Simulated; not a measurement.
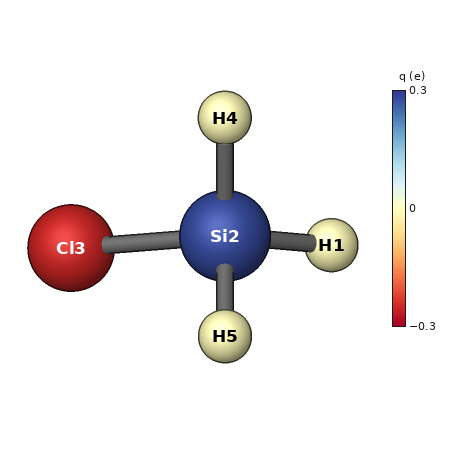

Atoms are coloured by their Mulliken charges. The computed structure is the end point of a PBE0-D4/def2-TZVP optimisation. Level of theory: RKS PBE0-D4/def2-TZVP.

List the Mulliken charges.

| atom | value (e) |
| --- | --- |
| H1 | −0.01 |
| Si2 | 0.28 |
| Cl3 | −0.25 |
| H4 | −0.01 |
| H5 | −0.01 |

Mulliken values depend strongly on the basis set and can even reverse the polarity of a bond.

The PBE0-D4/def2-TZVP vibrational analysis behind this (5 atoms in its input) took 12 s on 8 threads of Intel Xeon at 2.5 GHz. The host was shared, so the time is rough. The program was a development build.
